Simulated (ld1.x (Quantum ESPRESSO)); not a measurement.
Er: pseudopotential generation

- system: erbium (Er, Z = 68), core [Xe], reference valence 4f12 5d0.5 6s1.5 6p0, valence charge 14.
- method: TM potential, PBE, scalar-relativistic, made with ld1.x (Quantum ESPRESSO) 7.5

## Input file
```
 &input
   title='Er', zed=68., rel=1, dft='PBE', iswitch=3,
   config='[Xe] 4f12 5d0.5 6s1.5 6p0',
   nld=4, rlderiv=3.90, eminld=-2.0, emaxld=5.0, deld=0.02
 /
 &inputp
   pseudotype=2, tm=.true., lloc=0,
   nlcc=.false.,
   file_pseudopw='Er.UPF', file_wfcaegen='ae.wfc', file_wfcncgen='nc.wfc', file_beta='beta', file_chi='chi'
 /
4
6P  2  1   0.00   0.00  3.45  3.45  0.0
5D  3  2   0.50   0.00  2.60  2.60  0.0
4F  4  3  12.00   0.00  1.15  1.15  0.0
6S  1  0   1.50   0.00  3.60  3.60  0.0
 &test
   configts(1)='4f12 5d0.5 6s1.5 6p0'
 /
```

Command:
```bash
ld1.x < Er.in > Er.out
```

## Log
```
     Program LD1 v.7.5
     --------------------------- All-electron run ----------------------------

     Er
     scalar relativistic calculation

     atomic number is 68.00
     dft =PBE   lsd =0 sic =0 latt =0  beta=0.20 tr2=1.0E-14
     Exchange-correlation= PBE
                           (   1   4   3   4   0   0   0)
     mesh =1267 r(mesh) = 100.03222 a.u. xmin = -7.00 dx = 0.01250
     1 Ry =  13.60569312 eV, c = 137.03599908

     n l     nl                  e(Ry)          e(Ha)          e(eV)
     1 0     1S 1( 2.00)     -4217.1201     -2108.5600    -57376.8419
     2 0     2S 1( 2.00)      -708.4348      -354.2174     -9638.7467
     2 1     2P 1( 6.00)      -626.5211      -313.2605     -8524.2535
     3 0     3S 1( 2.00)      -158.7173       -79.3586     -2159.4589
     3 1     3P 1( 6.00)      -133.8045       -66.9023     -1820.5033
     4 0     4S 1( 2.00)       -31.2903       -15.6452      -425.7269
     4 1     4P 1( 6.00)       -23.0988       -11.5494      -314.2757
     3 2     3D 1(10.00)      -102.6448       -51.3224     -1396.5543
     5 0     5S 1( 2.00)        -3.7867        -1.8933       -51.5206
     5 1     5P 1( 6.00)        -1.9165        -0.9582       -26.0749
     4 2     4D 1(10.00)       -12.1318        -6.0659      -165.0611
     4 3     4F 1(12.00)        -0.2085        -0.1043        -2.8368
     5 2     5D 1( 0.50)        -0.0599        -0.0300        -0.8152
     6 0     6S 1( 1.50)        -0.2768        -0.1384        -3.7666
     6 1     6P 1( 0.00)        -0.0845        -0.0422        -1.1495

     final scf error:  6.2E-15 reached in  33 iterations

     Etot =  -26172.637897 Ry,  -13086.318949 Ha, -356096.879447 eV

     Ekin =   28379.446707 Ry,   14189.723353 Ha,  386122.042890 eV
     Encl =  -64238.822388 Ry,  -32119.411194 Ha, -874013.703993 eV
     Eh   =   10242.024894 Ry,    5121.012447 Ha,  139349.847671 eV
     Exc  =    -555.287110 Ry,    -277.643555 Ha,   -7555.066015 eV

     normalization and overlap integrals

     s(1S/1S) =  1.000000  <r> =   0.0204  <r2> =    0.0006  r(max) =   0.0128
     s(2S/2S) =  1.000000  <r> =   0.0865  <r2> =    0.0088  r(max) =   0.0728
     s(2P/2P) =  1.000000  <r> =   0.0767  <r2> =    0.0072  r(max) =   0.0596
     s(3S/3S) =  1.000000  <r> =   0.2253  <r2> =    0.0580  r(max) =   0.2081
     s(3P/3P) =  1.000000  <r> =   0.2245  <r2> =    0.0584  r(max) =   0.2030
     s(4S/4S) =  1.000000  <r> =   0.5081  <r2> =    0.2915  r(max) =   0.4750
     s(4P/4P) =  1.000000  <r> =   0.5390  <r2> =    0.3306  r(max) =   0.4931
     s(3D/3D) =  1.000000  <r> =   0.2038  <r2> =    0.0487  r(max) =   0.1662
     s(5S/5S) =  1.000000  <r> =   1.2538  <r2> =    1.7728  r(max) =   1.1113
     s(5P/5P) =  1.000000  <r> =   1.4994  <r2> =    2.5695  r(max) =   1.2751
     s(4D/4D) =  1.000000  <r> =   0.5837  <r2> =    0.3957  r(max) =   0.5120
     s(4F/4F) =  1.000001  <r> =   0.8345  <r2> =    0.9859  r(max) =   0.5120
     s(5D/5D) =  1.000000  <r> =   3.9133  <r2> =   20.5866  r(max) =   2.1554
     s(6S/6S) =  1.000000  <r> =   4.0623  <r2> =   18.8924  r(max) =   3.3804
     s(6P/6P) =  1.000000  <r> =   6.0749  <r2> =   43.0236  r(max) =   4.8573

     ------------------------ End of All-electron run ------------------------

     --------------------- Generating NC pseudopotential ---------------------

      Generating local pot.: lloc=0, matching radius rcloc =   3.6000

      Wfc   6P  rcut= 3.423  Using Troullier-Martins method

      Wfc   5D  rcut= 2.600  Using Troullier-Martins method

      Wfc   4F  rcut= 1.139  Using Troullier-Martins method

     ------------------- End of pseudopotential generation -------------------

     --------------------------- All-electron run ----------------------------

     Er
     scalar relativistic calculation

     atomic number is 68.00
     dft =PBE   lsd =0 sic =0 latt =0  beta=0.20 tr2=1.0E-14
     Exchange-correlation= PBE
                           (   1   4   3   4   0   0   0)
     mesh =1267 r(mesh) = 100.03222 a.u. xmin = -7.00 dx = 0.01250
     1 Ry =  13.60569312 eV, c = 137.03599908

     n l     nl                  e(Ry)          e(Ha)          e(eV)
     1 0     1S 1( 2.00)     -4217.1201     -2108.5600    -57376.8419
     2 0     2S 1( 2.00)      -708.4348      -354.2174     -9638.7467
     2 1     2P 1( 6.00)      -626.5211      -313.2605     -8524.2535
     3 0     3S 1( 2.00)      -158.7173       -79.3586     -2159.4589
     3 1     3P 1( 6.00)      -133.8045       -66.9023     -1820.5033
     4 0     4S 1( 2.00)       -31.2903       -15.6452      -425.7269
     4 1     4P 1( 6.00)       -23.0988       -11.5494      -314.2757
     3 2     3D 1(10.00)      -102.6448       -51.3224     -1396.5543
     5 0     5S 1( 2.00)        -3.7867        -1.8933       -51.5206
     5 1     5P 1( 6.00)        -1.9165        -0.9582       -26.0749
     4 2     4D 1(10.00)       -12.1318        -6.0659      -165.0611
     4 3     4F 1(12.00)        -0.2085        -0.1043        -2.8368
     5 2     5D 1( 0.50)        -0.0599        -0.0300        -0.8152
     6 0     6S 1( 1.50)        -0.2768        -0.1384        -3.7666
     6 1     6P 1( 0.00)        -0.0845        -0.0422        -1.1495

     final scf error:  6.2E-15 reached in  33 iterations

     Etot =  -26172.637897 Ry,  -13086.318949 Ha, -356096.879447 eV

     Ekin =   28379.446707 Ry,   14189.723353 Ha,  386122.042890 eV
     Encl =  -64238.822388 Ry,  -32119.411194 Ha, -874013.703993 eV
     Eh   =   10242.024894 Ry,    5121.012447 Ha,  139349.847671 eV
     Exc  =    -555.287110 Ry,    -277.643555 Ha,   -7555.066015 eV

     normalization and overlap integrals

     s(1S/1S) =  1.000000  <r> =   0.0204  <r2> =    0.0006  r(max) =   0.0128
     s(2S/2S) =  1.000000  <r> =   0.0865  <r2> =    0.0088  r(max) =   0.0728
     s(2P/2P) =  1.000000  <r> =   0.0767  <r2> =    0.0072  r(max) =   0.0596
     s(3S/3S) =  1.000000  <r> =   0.2253  <r2> =    0.0580  r(max) =   0.2081
     s(3P/3P) =  1.000000  <r> =   0.2245  <r2> =    0.0584  r(max) =   0.2030
     s(4S/4S) =  1.000000  <r> =   0.5081  <r2> =    0.2915  r(max) =   0.4750
     s(4P/4P) =  1.000000  <r> =   0.5390  <r2> =    0.3306  r(max) =   0.4931
     s(3D/3D) =  1.000000  <r> =   0.2038  <r2> =    0.0487  r(max) =   0.1662
     s(5S/5S) =  1.000000  <r> =   1.2538  <r2> =    1.7728  r(max) =   1.1113
     s(5P/5P) =  1.000000  <r> =   1.4994  <r2> =    2.5695  r(max) =   1.2751
     s(4D/4D) =  1.000000  <r> =   0.5837  <r2> =    0.3957  r(max) =   0.5120
     s(4F/4F) =  1.000001  <r> =   0.8345  <r2> =    0.9859  r(max) =   0.5120
     s(5D/5D) =  1.000000  <r> =   3.9133  <r2> =   20.5866  r(max) =   2.1554
     s(6S/6S) =  1.000000  <r> =   4.0623  <r2> =   18.8924  r(max) =   3.3804
     s(6P/6P) =  1.000000  <r> =   6.0749  <r2> =   43.0236  r(max) =   4.8573

     ------------------------ End of All-electron run ------------------------

     Computing logarithmic derivative in   3.90306

       Warning: n=4, l=3 expected 0 nodes, found 1
       Setting wfc to zero for this iteration
       (This warning will only be printed once per wavefunction)

 %%%%%%%%%%%%%%%%%%%%%%%%%%%%%%%%%%%%%%%%%%%%%%%%%%%%%%%%%%%%%%%%%%%%%%%%%%%%%%
     Error in routine run_pseudo (1):
     Errors in PS-KS equation
 %%%%%%%%%%%%%%%%%%%%%%%%%%%%%%%%%%%%%%%%%%%%%%%%%%%%%%%%%%%%%%%%%%%%%%%%%%%%%%

     stopping ...
```

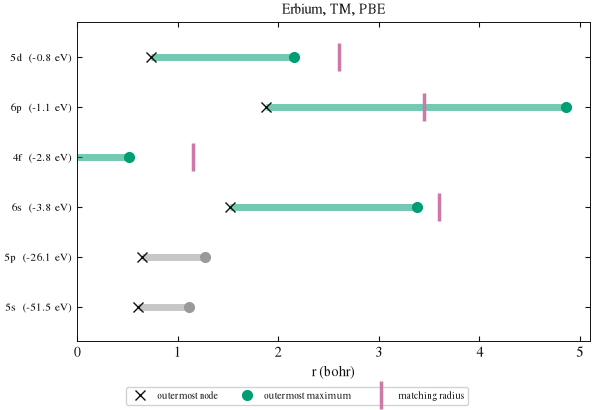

**Figure 1.** Outer shells of the all-electron reference atom: each bar runs from the outermost node (or the nucleus) to the outermost maximum of u(r); the tick is the radius chosen for the pseudo-wave. Shells without a tick have no pseudo-wave of their own. Levels, nodes and maxima are from ld1.x, scalar-relativistic.

- Radii against the shells: 6s: 3.60 bohr, outside the maximum; 4f: 1.15 bohr, outside the maximum; 6p: 3.45 bohr, between node and maximum; 5d: 2.60 bohr, outside the maximum.

## Outcome

- outcome: ended with an error
- hardware: 1 CPU thread, shared host
- wall time: 1.1 s

## Diagnosis

The generator stopped with the message “run_pseudo: Errors in PS-KS equation”. In words: the pseudo-atom solver did not find the valence states with the expected number of nodes, which is the usual sign of a ghost state.
